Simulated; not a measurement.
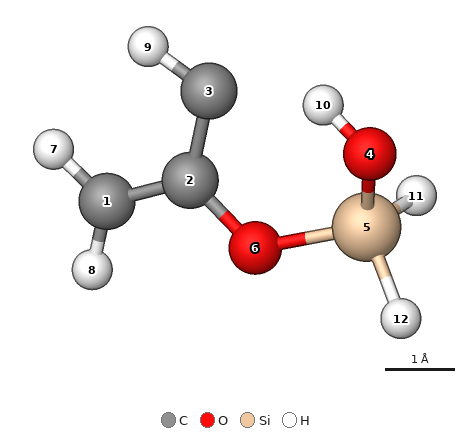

The structure as given in the input (ball-and-stick view, seen at a tilt; atoms are numbered from 1 in the order of the input). Bond lengths as drawn: C–C 1.38 to 1.44 Å, C–H 1.09 to 1.11 Å, C–O 1.37 Å, H–O 1.01 Å, H–Si 1.49 to 1.50 Å and O–Si 1.66 to 1.73 Å.

**C₃H₆O₂Si: molecular dynamics (part 1 of 5)**

C₃H₆O₂Si, computed with RKS BLYP/6-31G*.

It belongs to a series of runs on one base structure; here: dynamics from the highest image of the converged band. Figures and captions count atoms from 1; the log counts them from 0 in places.

The program's output:
```
Engine: dft, x86_64-unknown-linux-gnu
Functional definition: BLYP
  parameter beta = 0.0042
  parameter a = 0.04918
  parameter b = 0.132
  parameter c = 0.2533
  parameter d = 0.349
  exchange = b88_x(beta = beta)
  correlation = lyp_c(a = a, b = b, c = c, d = d)
1233 factors; their error is unknown
mean field evaluation 1: about -15164.5572 eV, gradient 7.6e1 eV
mean field evaluation 2: about -15088.6518 eV, gradient 1.8e2 eV
mean field evaluation 4: about -15174.9522 eV, gradient 1.3e1 eV
mean field evaluation 8: about -15175.4141 eV, gradient 5.6e-1 eV
mean field evaluation 16: about -15175.3120 eV, gradient 2.9e-3 eV
mean field -15175.31202805 eV, -557.6824308350 hartree, gradient 5.2e-6 eV, S^2 0.000000; 1 other end points of the search recorded, 0 dependent functions left out
the calculation of the forces begins
reference -15175.31236848 eV, -557.6824433456 hartree; 27, 27 occupied and 79, 79 virtual orbitals, 1233 factors
md step     0: t =     0.00 fs  T =   100.0 K  F+E_penalty+E_count = -15175.31202805 eV  E_kin = 0.129260 eV  conserved = -15175.18276805 eV  (53 SCF iters)
these checks for a lower state are left out or cut short: starts, cluster_reference, orbital_swaps, neighbouring_geometries, increment
1233 factors; their error is unknown
mean field evaluation 32: about -15175.3105 eV, gradient 2.0e-3 eV
mean field -15175.31049196 eV, -557.6823743845 hartree, gradient 1.9e-5 eV, S^2 0.000000; 0 other end points of the search recorded, 0 dependent functions left out
the calculation of the forces begins
reference -15175.31083255 eV, -557.6823869010 hartree; 27, 27 occupied and 79, 79 virtual orbitals, 1233 factors
md step     1: t =     0.50 fs  T =    98.8 K  F+E_penalty+E_count = -15175.31049196 eV  E_kin = 0.127741 eV  conserved = -15175.18275133 eV  (36 SCF iters)
[... from here on the SCF iterations and repeated set-up lines of each step are left out, up to the last step ...]
md step     2: t =     1.00 fs  T =    95.2 K  F+E_penalty+E_count = -15175.30576060 eV  E_kin = 0.123062 eV  conserved = -15175.18269864 eV  (36 SCF iters)
md step     3: t =     1.50 fs  T =    89.8 K  F+E_penalty+E_count = -15175.29866293 eV  E_kin = 0.116039 eV  conserved = -15175.18262378 eV  (36 SCF iters)
md step     4: t =     2.00 fs  T =    83.4 K  F+E_penalty+E_count = -15175.29037650 eV  E_kin = 0.107830 eV  conserved = -15175.18254607 eV  (36 SCF iters)
md step     5: t =     2.50 fs  T =    77.1 K  F+E_penalty+E_count = -15175.28212677 eV  E_kin = 0.099643 eV  conserved = -15175.18248425 eV  (36 SCF iters)
md step     6: t =     3.00 fs  T =    71.5 K  F+E_penalty+E_count = -15175.27489210 eV  E_kin = 0.092441 eV  conserved = -15175.18245098 eV  (36 SCF iters)
md step     7: t =     3.50 fs  T =    67.1 K  F+E_penalty+E_count = -15175.26920012 eV  E_kin = 0.086750 eV  conserved = -15175.18245038 eV  (36 SCF iters)
md step     8: t =     4.00 fs  T =    63.9 K  F+E_penalty+E_count = -15175.26506690 eV  E_kin = 0.082590 eV  conserved = -15175.18247646 eV  (36 SCF iters)
md step     9: t =     4.50 fs  T =    61.6 K  F+E_penalty+E_count = -15175.26208676 eV  E_kin = 0.079570 eV  conserved = -15175.18251684 eV  (36 SCF iters)
md step    10: t =     5.00 fs  T =    59.6 K  F+E_penalty+E_count = -15175.25962652 eV  E_kin = 0.077070 eV  conserved = -15175.18255684 eV  (36 SCF iters)
md step    11: t =     5.50 fs  T =    57.6 K  F+E_penalty+E_count = -15175.25705640 eV  E_kin = 0.074473 eV  conserved = -15175.18258369 eV  (36 SCF iters)
md step    12: t =     6.00 fs  T =    55.2 K  F+E_penalty+E_count = -15175.25395066 eV  E_kin = 0.071360 eV  conserved = -15175.18259030 eV  (36 SCF iters)
md step    13: t =     6.50 fs  T =    52.3 K  F+E_penalty+E_count = -15175.25020589 eV  E_kin = 0.067630 eV  conserved = -15175.18257559 eV  (36 SCF iters)
md step    14: t =     7.00 fs  T =    49.1 K  F+E_penalty+E_count = -15175.24605627 eV  E_kin = 0.063511 eV  conserved = -15175.18254508 eV  (36 SCF iters)
md step    15: t =     7.50 fs  T =    46.0 K  F+E_penalty+E_count = -15175.24198460 eV  E_kin = 0.059475 eV  conserved = -15175.18250935 eV  (36 SCF iters)
md step    16: t =     8.00 fs  T =    43.4 K  F+E_penalty+E_count = -15175.23855671 eV  E_kin = 0.056076 eV  conserved = -15175.18248040 eV  (36 SCF iters)
md step    17: t =     8.50 fs  T =    41.6 K  F+E_penalty+E_count = -15175.23623251 eV  E_kin = 0.053764 eV  conserved = -15175.18246804 eV  (36 SCF iters)
md step    18: t =     9.00 fs  T =    40.8 K  F+E_penalty+E_count = -15175.23521516 eV  E_kin = 0.052740 eV  conserved = -15175.18247538 eV  (36 SCF iters)
md step    19: t =     9.50 fs  T =    40.9 K  F+E_penalty+E_count = -15175.23539616 eV  E_kin = 0.052897 eV  conserved = -15175.18249900 eV  (36 SCF iters)
md step    20: t =    10.00 fs  T =    41.7 K  F+E_penalty+E_count = -15175.23641178 eV  E_kin = 0.053882 eV  conserved = -15175.18252955 eV  (36 SCF iters)
md step    21: t =    10.50 fs  T =    42.7 K  F+E_penalty+E_count = -15175.23778968 eV  E_kin = 0.055234 eV  conserved = -15175.18255538 eV  (36 SCF iters)
md step    22: t =    11.00 fs  T =    43.8 K  F+E_penalty+E_count = -15175.23912781 eV  E_kin = 0.056560 eV  conserved = -15175.18256768 eV  (36 SCF iters)
md step    23: t =    11.50 fs  T =    44.6 K  F+E_penalty+E_count = -15175.24023477 eV  E_kin = 0.057672 eV  conserved = -15175.18256261 eV  (36 SCF iters)
md step    24: t =    12.00 fs  T =    45.4 K  F+E_penalty+E_count = -15175.24118553 eV  E_kin = 0.058642 eV  conserved = -15175.18254382 eV  (36 SCF iters)
md step    25: t =    12.50 fs  T =    46.2 K  F+E_penalty+E_count = -15175.24226897 eV  E_kin = 0.059749 eV  conserved = -15175.18252006 eV  (36 SCF iters)
md step    26: t =    13.00 fs  T =    47.5 K  F+E_penalty+E_count = -15175.24385073 eV  E_kin = 0.061348 eV  conserved = -15175.18250249 eV  (36 SCF iters)
md step    27: t =    13.50 fs  T =    49.3 K  F+E_penalty+E_count = -15175.24619913 eV  E_kin = 0.063699 eV  conserved = -15175.18250041 eV  (36 SCF iters)
md step    28: t =    14.00 fs  T =    51.7 K  F+E_penalty+E_count = -15175.24934057 eV  E_kin = 0.066823 eV  conserved = -15175.18251756 eV  (50 SCF iters)
md step    29: t =    14.50 fs  T =    54.5 K  F+E_penalty+E_count = -15175.25300171 eV  E_kin = 0.070452 eV  conserved = -15175.18255017 eV  (36 SCF iters)
md step    30: t =    15.00 fs  T =    57.3 K  F+E_penalty+E_count = -15175.25666455 eV  E_kin = 0.074076 eV  conserved = -15175.18258898 eV  (36 SCF iters)
md step    31: t =    15.50 fs  T =    59.6 K  F+E_penalty+E_count = -15175.25971293 eV  E_kin = 0.077091 eV  conserved = -15175.18262213 eV  (36 SCF iters)
md step    32: t =    16.00 fs  T =    61.1 K  F+E_penalty+E_count = -15175.26161955 eV  E_kin = 0.078980 eV  conserved = -15175.18263907 eV  (36 SCF iters)
md step    33: t =    16.50 fs  T =    61.5 K  F+E_penalty+E_count = -15175.26211137 eV  E_kin = 0.079477 eV  conserved = -15175.18263406 eV  (36 SCF iters)
md step    34: t =    17.00 fs  T =    60.9 K  F+E_penalty+E_count = -15175.26126444 eV  E_kin = 0.078658 eV  conserved = -15175.18260687 eV  (36 SCF iters)
md step    35: t =    17.50 fs  T =    59.5 K  F+E_penalty+E_count = -15175.25950794 eV  E_kin = 0.076945 eV  conserved = -15175.18256293 eV  (36 SCF iters)
md step    36: t =    18.00 fs  T =    58.0 K  F+E_penalty+E_count = -15175.25753784 eV  E_kin = 0.075026 eV  conserved = -15175.18251223 eV  (36 SCF iters)
md step    37: t =    18.50 fs  T =    57.0 K  F+E_penalty+E_count = -15175.25615837 eV  E_kin = 0.073691 eV  conserved = -15175.18246691 eV  (36 SCF iters)
md step    38: t =    19.00 fs  T =    57.0 K  F+E_penalty+E_count = -15175.25608422 eV  E_kin = 0.073645 eV  conserved = -15175.18243960 eV  (36 SCF iters)
md step    39: t =    19.50 fs  T =    58.3 K  F+E_penalty+E_count = -15175.25774337 eV  E_kin = 0.075304 eV  conserved = -15175.18243941 eV  (36 SCF iters)
md step    40: t =    20.00 fs  T =    60.9 K  F+E_penalty+E_count = -15175.26113423 eV  E_kin = 0.078665 eV  conserved = -15175.18246918 eV  (36 SCF iters)
md step    41: t =    20.50 fs  T =    64.4 K  F+E_penalty+E_count = -15175.26578354 eV  E_kin = 0.083260 eV  conserved = -15175.18252364 eV  (36 SCF iters)
md step    42: t =    21.00 fs  T =    68.3 K  F+E_penalty+E_count = -15175.27083228 eV  E_kin = 0.088242 eV  conserved = -15175.18258991 eV  (36 SCF iters)
md step    43: t =    21.50 fs  T =    71.6 K  F+E_penalty+E_count = -15175.27523910 eV  E_kin = 0.092588 eV  conserved = -15175.18265086 eV  (36 SCF iters)
md step    44: t =    22.00 fs  T =    73.8 K  F+E_penalty+E_count = -15175.27804901 eV  E_kin = 0.095359 eV  conserved = -15175.18269032 eV  (36 SCF iters)
md step    45: t =    22.50 fs  T =    74.2 K  F+E_penalty+E_count = -15175.27864703 eV  E_kin = 0.095949 eV  conserved = -15175.18269778 eV  (36 SCF iters)
md step    46: t =    23.00 fs  T =    72.9 K  F+E_penalty+E_count = -15175.27691836 eV  E_kin = 0.094246 eV  conserved = -15175.18267254 eV  (36 SCF iters)
md step    47: t =    23.50 fs  T =    70.1 K  F+E_penalty+E_count = -15175.27326084 eV  E_kin = 0.090637 eV  conserved = -15175.18262337 eV  (36 SCF iters)
md step    48: t =    24.00 fs  T =    66.4 K  F+E_penalty+E_count = -15175.26844879 eV  E_kin = 0.085884 eV  conserved = -15175.18256520 eV  (36 SCF iters)
md step    49: t =    24.50 fs  T =    62.6 K  F+E_penalty+E_count = -15175.26339747 eV  E_kin = 0.080883 eV  conserved = -15175.18251429 eV  (36 SCF iters)
md step    50: t =    25.00 fs  T =    59.1 K  F+E_penalty+E_count = -15175.25890996 eV  E_kin = 0.076427 eV  conserved = -15175.18248265 eV  (36 SCF iters)
md step    51: t =    25.50 fs  T =    56.5 K  F+E_penalty+E_count = -15175.25549038 eV  E_kin = 0.073016 eV  conserved = -15175.18247455 eV  (36 SCF iters)
md step    52: t =    26.00 fs  T =    54.8 K  F+E_penalty+E_count = -15175.25327348 eV  E_kin = 0.070786 eV  conserved = -15175.18248700 eV  (36 SCF iters)
md step    53: t =    26.50 fs  T =    53.8 K  F+E_penalty+E_count = -15175.25206885 eV  E_kin = 0.069557 eV  conserved = -15175.18251199 eV  (36 SCF iters)
md step    54: t =    27.00 fs  T =    53.3 K  F+E_penalty+E_count = -15175.25148242 eV  E_kin = 0.068941 eV  conserved = -15175.18254132 eV  (36 SCF iters)
md step    55: t =    27.50 fs  T =    53.0 K  F+E_penalty+E_count = -15175.25105747 eV  E_kin = 0.068491 eV  conserved = -15175.18256603 eV  (36 SCF iters)
md step    56: t =    28.00 fs  T =    52.5 K  F+E_penalty+E_count = -15175.25040478 eV  E_kin = 0.067824 eV  conserved = -15175.18258088 eV  (52 SCF iters)
md step    57: t =    28.50 fs  T =    51.6 K  F+E_penalty+E_count = -15175.24928966 eV  E_kin = 0.066706 eV  conserved = -15175.18258335 eV  (36 SCF iters)
md step    58: t =    29.00 fs  T =    50.4 K  F+E_penalty+E_count = -15175.24767363 eV  E_kin = 0.065100 eV  conserved = -15175.18257385 eV  (36 SCF iters)
md step    59: t =    29.50 fs  T =    48.9 K  F+E_penalty+E_count = -15175.24570703 eV  E_kin = 0.063151 eV  conserved = -15175.18255563 eV  (36 SCF iters)
md step    60: t =    30.00 fs  T =    47.3 K  F+E_penalty+E_count = -15175.24367354 eV  E_kin = 0.061139 eV  conserved = -15175.18253476 eV  (36 SCF iters)
md step    61: t =    30.50 fs  T =    45.9 K  F+E_penalty+E_count = -15175.24189500 eV  E_kin = 0.059377 eV  conserved = -15175.18251845 eV  (36 SCF iters)
md step    62: t =    31.00 fs  T =    45.0 K  F+E_penalty+E_count = -15175.24062145 eV  E_kin = 0.058109 eV  conserved = -15175.18251224 eV  (36 SCF iters)
md step    63: t =    31.50 fs  T =    44.4 K  F+E_penalty+E_count = -15175.23994693 eV  E_kin = 0.057429 eV  conserved = -15175.18251749 eV  (35 SCF iters)
md step    64: t =    32.00 fs  T =    44.3 K  F+E_penalty+E_count = -15175.23979065 eV  E_kin = 0.057260 eV  conserved = -15175.18253019 eV  (36 SCF iters)
md step    65: t =    32.50 fs  T =    44.4 K  F+E_penalty+E_count = -15175.23996088 eV  E_kin = 0.057419 eV  conserved = -15175.18254200 eV  (36 SCF iters)
md step    66: t =    33.00 fs  T =    44.7 K  F+E_penalty+E_count = -15175.24027945 eV  E_kin = 0.057734 eV  conserved = -15175.18254528 eV  (36 SCF iters)
md step    67: t =    33.50 fs  T =    45.0 K  F+E_penalty+E_count = -15175.24070223 eV  E_kin = 0.058166 eV  conserved = -15175.18253629 eV  (36 SCF iters)
md step    68: t =    34.00 fs  T =    45.5 K  F+E_penalty+E_count = -15175.24137113 eV  E_kin = 0.058853 eV  conserved = -15175.18251855 eV  (36 SCF iters)
md step    69: t =    34.50 fs  T =    46.5 K  F+E_penalty+E_count = -15175.24255715 eV  E_kin = 0.060056 eV  conserved = -15175.18250164 eV  (36 SCF iters)
md step    70: t =    35.00 fs  T =    48.0 K  F+E_penalty+E_count = -15175.24451498 eV  E_kin = 0.062019 eV  conserved = -15175.18249607 eV  (36 SCF iters)
md step    71: t =    35.50 fs  T =    50.1 K  F+E_penalty+E_count = -15175.24732156 eV  E_kin = 0.064813 eV  conserved = -15175.18250847 eV  (36 SCF iters)
md step    72: t =    36.00 fs  T =    52.8 K  F+E_penalty+E_count = -15175.25077914 eV  E_kin = 0.068242 eV  conserved = -15175.18253742 eV  (36 SCF iters)
md step    73: t =    36.50 fs  T =    55.6 K  F+E_penalty+E_count = -15175.25443502 eV  E_kin = 0.071860 eV  conserved = -15175.18257491 eV  (36 SCF iters)
md step    74: t =    37.00 fs  T =    58.1 K  F+E_penalty+E_count = -15175.25770486 eV  E_kin = 0.075095 eV  conserved = -15175.18260992 eV  (36 SCF iters)
md step    75: t =    37.50 fs  T =    59.9 K  F+E_penalty+E_count = -15175.26004299 eV  E_kin = 0.077410 eV  conserved = -15175.18263273 eV  (36 SCF iters)
md step    76: t =    38.00 fs  T =    60.7 K  F+E_penalty+E_count = -15175.26109208 eV  E_kin = 0.078454 eV  conserved = -15175.18263843 eV  (36 SCF iters)
md step    77: t =    38.50 fs  T =    60.4 K  F+E_penalty+E_count = -15175.26076415 eV  E_kin = 0.078137 eV  conserved = -15175.18262699 eV  (36 SCF iters)
md step    78: t =    39.00 fs  T =    59.3 K  F+E_penalty+E_count = -15175.25924407 eV  E_kin = 0.076642 eV  conserved = -15175.18260201 eV  (36 SCF iters)
md step    79: t =    39.50 fs  T =    57.5 K  F+E_penalty+E_count = -15175.25693241 eV  E_kin = 0.074363 eV  conserved = -15175.18256939 eV  (36 SCF iters)
md step    80: t =    40.00 fs  T =    55.6 K  F+E_penalty+E_count = -15175.25435371 eV  E_kin = 0.071818 eV  conserved = -15175.18253531 eV  (36 SCF iters)
md step    81: t =    40.50 fs  T =    53.8 K  F+E_penalty+E_count = -15175.25205493 eV  E_kin = 0.069550 eV  conserved = -15175.18250541 eV  (36 SCF iters)
md step    82: t =    41.00 fs  T =    52.6 K  F+E_penalty+E_count = -15175.25050927 eV  E_kin = 0.068023 eV  conserved = -15175.18248585 eV  (36 SCF iters)
md step    83: t =    41.50 fs  T =    52.3 K  F+E_penalty+E_count = -15175.25002842 eV  E_kin = 0.067548 eV  conserved = -15175.18248016 eV  (36 SCF iters)
md step    84: t =    42.00 fs  T =    52.8 K  F+E_penalty+E_count = -15175.25070250 eV  E_kin = 0.068213 eV  conserved = -15175.18248993 eV  (36 SCF iters)
md step    85: t =    42.50 fs  T =    54.1 K  F+E_penalty+E_count = -15175.25237845 eV  E_kin = 0.069866 eV  conserved = -15175.18251278 eV  (49 SCF iters)
md step    86: t =    43.00 fs  T =    55.8 K  F+E_penalty+E_count = -15175.25469846 eV  E_kin = 0.072156 eV  conserved = -15175.18254245 eV  (36 SCF iters)
md step    87: t =    43.50 fs  T =    57.7 K  F+E_penalty+E_count = -15175.25719903 eV  E_kin = 0.074629 eV  conserved = -15175.18257009 eV  (36 SCF iters)
md step    88: t =    44.00 fs  T =    59.5 K  F+E_penalty+E_count = -15175.25944600 eV  E_kin = 0.076858 eV  conserved = -15175.18258801 eV  (36 SCF iters)
md step    89: t =    44.50 fs  T =    60.8 K  F+E_penalty+E_count = -15175.26115357 eV  E_kin = 0.078561 eV  conserved = -15175.18259242 eV  (36 SCF iters)
md step    90: t =    45.00 fs  T =    61.6 K  F+E_penalty+E_count = -15175.26224063 eV  E_kin = 0.079656 eV  conserved = -15175.18258512 eV  (36 SCF iters)
md step    91: t =    45.50 fs  T =    62.1 K  F+E_penalty+E_count = -15175.26280576 eV  E_kin = 0.080234 eV  conserved = -15175.18257152 eV  (36 SCF iters)
md step    92: t =    46.00 fs  T =    62.3 K  F+E_penalty+E_count = -15175.26304901 eV  E_kin = 0.080492 eV  conserved = -15175.18255690 eV  (36 SCF iters)
md step    93: t =    46.50 fs  T =    62.4 K  F+E_penalty+E_count = -15175.26319302 eV  E_kin = 0.080649 eV  conserved = -15175.18254370 eV  (36 SCF iters)
md step    94: t =    47.00 fs  T =    62.6 K  F+E_penalty+E_count = -15175.26344395 eV  E_kin = 0.080912 eV  conserved = -15175.18253155 eV  (36 SCF iters)
md step    95: t =    47.50 fs  T =    63.0 K  F+E_penalty+E_count = -15175.26399515 eV  E_kin = 0.081476 eV  conserved = -15175.18251895 eV  (36 SCF iters)
md step    96: t =    48.00 fs  T =    63.9 K  F+E_penalty+E_count = -15175.26504519 eV  E_kin = 0.082539 eV  conserved = -15175.18250619 eV  (36 SCF iters)
md step    97: t =    48.50 fs  T =    65.2 K  F+E_penalty+E_count = -15175.26679269 eV  E_kin = 0.084296 eV  conserved = -15175.18249623 eV  (36 SCF iters)
md step    98: t =    49.00 fs  T =    67.2 K  F+E_penalty+E_count = -15175.26939148 eV  E_kin = 0.086898 eV  conserved = -15175.18249337 eV  (36 SCF iters)
md step    99: t =    49.50 fs  T =    69.9 K  F+E_penalty+E_count = -15175.27288021 eV  E_kin = 0.090378 eV  conserved = -15175.18250216 eV  (36 SCF iters)
md step   100: t =    50.00 fs  T =    73.2 K  F+E_penalty+E_count = -15175.27711547 eV  E_kin = 0.094591 eV  conserved = -15175.18252417 eV  (36 SCF iters)
md step   101: t =    50.50 fs  T =    76.7 K  F+E_penalty+E_count = -15175.28174714 eV  E_kin = 0.099190 eV  conserved = -15175.18255738 eV  (36 SCF iters)
md step   102: t =    51.00 fs  T =    80.2 K  F+E_penalty+E_count = -15175.28625406 eV  E_kin = 0.103659 eV  conserved = -15175.18259536 eV  (35 SCF iters)
md step   103: t =    51.50 fs  T =    83.1 K  F+E_penalty+E_count = -15175.29004206 eV  E_kin = 0.107412 eV  conserved = -15175.18262977 eV  (35 SCF iters)
md step   104: t =    52.00 fs  T =    85.0 K  F+E_penalty+E_count = -15175.29257694 eV  E_kin = 0.109925 eV  conserved = -15175.18265219 eV  (35 SCF iters)
md step   105: t =    52.50 fs  T =    85.8 K  F+E_penalty+E_count = -15175.29351732 eV  E_kin = 0.110861 eV  conserved = -15175.18265649 eV  (35 SCF iters)
md step   106: t =    53.00 fs  T =    85.2 K  F+E_penalty+E_count = -15175.29280953 eV  E_kin = 0.110169 eV  conserved = -15175.18264062 eV  (35 SCF iters)
md step   107: t =    53.50 fs  T =    83.6 K  F+E_penalty+E_count = -15175.29071865 eV  E_kin = 0.108112 eV  conserved = -15175.18260689 eV  (35 SCF iters)
md step   108: t =    54.00 fs  T =    81.4 K  F+E_penalty+E_count = -15175.28778848 eV  E_kin = 0.105226 eV  conserved = -15175.18256241 eV  (35 SCF iters)
md step   109: t =    54.50 fs  T =    79.1 K  F+E_penalty+E_count = -15175.28473374 eV  E_kin = 0.102217 eV  conserved = -15175.18251654 eV  (35 SCF iters)
md step   110: t =    55.00 fs  T =    77.2 K  F+E_penalty+E_count = -15175.28228735 eV  E_kin = 0.099807 eV  conserved = -15175.18248010 eV  (36 SCF iters)
md step   111: t =    55.50 fs  T =    76.3 K  F+E_penalty+E_count = -15175.28102971 eV  E_kin = 0.098567 eV  conserved = -15175.18246223 eV  (36 SCF iters)
md step   112: t =    56.00 fs  T =    76.4 K  F+E_penalty+E_count = -15175.28124715 eV  E_kin = 0.098780 eV  conserved = -15175.18246691 eV  (36 SCF iters)
md step   113: t =    56.50 fs  T =    77.7 K  F+E_penalty+E_count = -15175.28287135 eV  E_kin = 0.100380 eV  conserved = -15175.18249091 eV  (48 SCF iters)
md step   114: t =    57.00 fs  T =    79.7 K  F+E_penalty+E_count = -15175.28553175 eV  E_kin = 0.103007 eV  conserved = -15175.18252431 eV  (36 SCF iters)
md step   115: t =    57.50 fs  T =    82.1 K  F+E_penalty+E_count = -15175.28870966 eV  E_kin = 0.106155 eV  conserved = -15175.18255448 eV  (36 SCF iters)
md step   116: t =    58.00 fs  T =    84.6 K  F+E_penalty+E_count = -15175.29193427 eV  E_kin = 0.109363 eV  conserved = -15175.18257118 eV  (36 SCF iters)
md step   117: t =    58.50 fs  T =    86.9 K  F+E_penalty+E_count = -15175.29494200 eV  E_kin = 0.112372 eV  conserved = -15175.18257028 eV  (36 SCF iters)
md step   118: t =    59.00 fs  T =    89.1 K  F+E_penalty+E_count = -15175.29774072 eV  E_kin = 0.115186 eV  conserved = -15175.18255480 eV  (36 SCF iters)
md step   119: t =    59.50 fs  T =    91.3 K  F+E_penalty+E_count = -15175.30056416 eV  E_kin = 0.118031 eV  conserved = -15175.18253282 eV  (36 SCF iters)
```

Time and hardware: the BLYP/6-31G* dynamics run behind this (12 atoms in its input) took 2.8 min on 2 threads of AMD EPYC 9R45 (Zen 5), with a peak memory of 0.16 GiB. The command was `dft run input.yaml --threads 2 --pin off --max-ram 3072MiB --backend cpu --events-out ev --progress --plain --runs-dir out`. The host was shared with other jobs. The program was a development build.
